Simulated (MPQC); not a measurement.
# [NH3]+ (SMILES [NH3+]): a first try and a second

Aim: a single-point energy of [NH3]+ at ZAPT2/MIDI (Huzinaga).

The results are computed with MPQC 2.3.1.

8 further runs of the same task are left out: 3 that didn't finish, 5 set aside as unsound or not needed.

**1. The structure to begin with**

[NH3]+: 4 atoms, total charge +1, spin state doublet. As SMILES, `[NH3+]`. The shape is that of a GFN2-xTB optimisation.

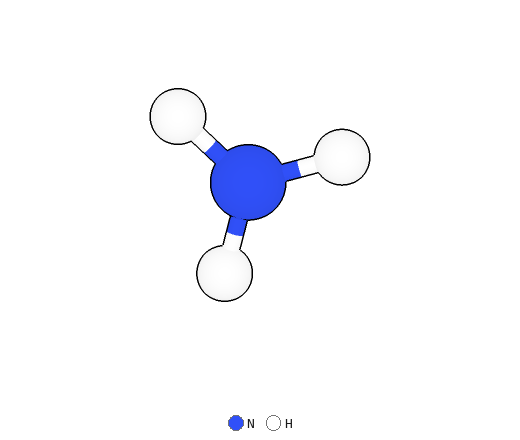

Viewed from a chosen angle; nitrogen blue, hydrogen white.

**2. The input as first written**

Contents of input.in:

```
% H3N
molecule<Molecule>: (
    symmetry = c1
    unit = angstrom
    { atoms geometry } = {
        N  [ 0.000140    -0.000820    -0.000330 ]
        H  [ 0.510700    -0.238750     0.859300 ]
        H  [ -0.995460    -0.239520    -0.089810 ]
        H  [ 0.484620     0.479080    -0.769160 ]
    }
)
basis<GaussianBasisSet>: (
    name = "MIDI (Huzinaga)"
    molecule = $:molecule
)
mpqc: (
    checkpoint = no
    savestate = no
    restart = no
    do_energy = yes
    do_gradient = no
    optimize = no
    mole<MBPT2>: (
        molecule = $:molecule
        basis = $:basis
        memory = 1000000000
        method = zapt
        nfzc = 1
        algorithm = v2lb
        reference<HSOSHF>: (
            molecule = $:molecule
            basis = $:basis
            total_charge = 1
            multiplicity = 3
            memory = 1000000000
            print_evals = yes
            maxiter = 53
            guess_wavefunction<HSOSHF>: (
                molecule = $:molecule
                total_charge = 1
                multiplicity = 3
                memory = 1000000000
                value_accuracy = 1e-3
                basis<GaussianBasisSet>: (
                    name = "MINI (Huzinaga)"
                    molecule = $:molecule
                )
            )
        )
    )
)
```

On the command line:

```
$ mpqc input.in > input.out
```

Output:

```text
MPQC: Massively Parallel Quantum Chemistry
                                   Version 2.3.1

  Using IntegralV3 by default for molecular integrals evaluation

      HSOSSCF::init: Warning, there's a leftover electron.
        total_charge = 1
        total nuclear charge = 10
        ndocc_ = 3
        nsocc_ = 2

      HSOSSCF::init: total charge = 2

      docc = [ 3 ]
      socc = [ 2 ]

  HSOSSCF::init: Warning, there's a leftover electron.
    total_charge = 1
    total nuclear charge = 10
    ndocc_ = 3
    nsocc_ = 2

  HSOSSCF::init: total charge = 2

  docc = [ 3 ]
  socc = [ 2 ]

  Molecular formula H3N

  MPQC options:
    matrixkit     = <ReplSCMatrixKit>
    restart       = no
    checkpoint    = no
    savestate     = no
    do_energy     = yes
    do_gradient   = no
    optimize      = no
    write_pdb     = no
    print_mole    = yes
    print_timings = yes

[... 27 lines left out ...]
      nuclear repulsion energy =   11.7049213083
[... 17 lines left out ...]
      total scf energy =  -54.3751553937
[... 12 lines left out ...]
  iter     6 energy =  -54.5638310515 delta = 2.53155e-04
[... 6 lines left out ...]
  iter    45 energy =  -54.5637330684 delta = 4.97469e-05
[... 5 lines left out ...]
  iter    51 energy =  -54.5636757896 delta = 1.75132e-03
[... 21 lines left out ...]
  iter     2 energy =  -54.5637314054 delta = 1.78287e-04
[... 5 lines left out ...]
  iter     8 energy =  -54.5637441836 delta = 5.97179e-04
[... 6 lines left out ...]
  iter    47 energy =  -54.5636092766 delta = 6.55490e-04
[... 5 lines left out ...]
  iter    53 energy =  -54.5636098025 delta = 4.73514e-05
[... 1 line left out ...]
  A
        1  -16.41619    2.00000
        2   -1.97077    2.00000
        3   -1.49132    2.00000
[... 11 lines of this table left out ...]
       15    0.80056    0.00000

  HOMO is     5   A =  -1.007036
  LUMO is     6   A =  -0.409725

  total scf energy =  -54.5636098025
ERROR: SC EXCEPTION RAISED:
terminate called after throwing an instance of 'sc::ToleranceExceeded'
```

It took 0.51 s on 1 thread of Intel Xeon at 2.50GHz (Skylake/Cascade Lake), shared host.

**3. What went wrong**

The iterations ended before the threshold was met.

What is wrong: the spin state typed doesn't suit the molecule. To mend it: multiplicity 2 in place of 3.

**4. Second attempt**

Contents of job.in:

```
% emacs should use -*- KeyVal -*- mode
molecule<Molecule>: (
  symmetry = c1
  unit = angstrom
  { atoms geometry } = {
    N  [ 0.000140 -0.000820 -0.000330 ]
    H  [ 0.510700 -0.238750 0.859300 ]
    H  [ -0.995460 -0.239520 -0.089810 ]
    H  [ 0.484620 0.479080 -0.769160 ]
  }
)
basis<GaussianBasisSet>: (
  name = "MIDI (Huzinaga)"
  molecule = $:molecule
)
mpqc: (
  checkpoint = no
  savestate = no
  restart = no
  do_energy = yes
  do_gradient = no
  optimize = no
  mole<MBPT2>: (
    molecule = $:molecule
    basis = $:basis
    memory = 1000000000
    method = zapt
    nfzc = 1
    algorithm = v2lb
    reference<HSOSHF>: (
      molecule = $:molecule
      basis = $:basis
      total_charge = 1
      multiplicity = 2
      memory = 1000000000
      print_evals = yes
      maxiter = 100
      guess_wavefunction<HSOSHF>: (
        molecule = $:molecule
        total_charge = 1
        multiplicity = 2
        memory = 1000000000
        value_accuracy = 1e-3
        basis<GaussianBasisSet>: (
          name = "MINI (Huzinaga)"
          molecule = $:molecule
        )
      )
    )
  )
)
```

On the command line:

```
$ mpqc job.in > job.out
```

Output:

```text
MPQC: Massively Parallel Quantum Chemistry
[...]
      HSOSSCF::init: total charge = 1
[...]
   npass  rest  nbasis  nshell  nfuncmax  ndocc  nsocc  nvir  nfzc  nfzv
[...]
      iter     1 energy =  -55.2730279682 delta = 5.26348e-01
[...]
  LUMO is     6   A =  -0.083049
  total scf energy =  -55.5448489945
[...]
Value of the MolecularEnergy:  -55.6342830329
[...]
        symmetry = c1
[...]
```

Run time: 0.43 s. Hardware: 1 thread of Intel Xeon at 2.50GHz (Skylake/Cascade Lake), shared host.

**5. Outcome**

At ZAPT2/MIDI (Huzinaga):

```
                                  quantity         value
                              total energy  -55.63428 Eh
correlation energy (1 core orbital frozen)     -89.4 mEh
```
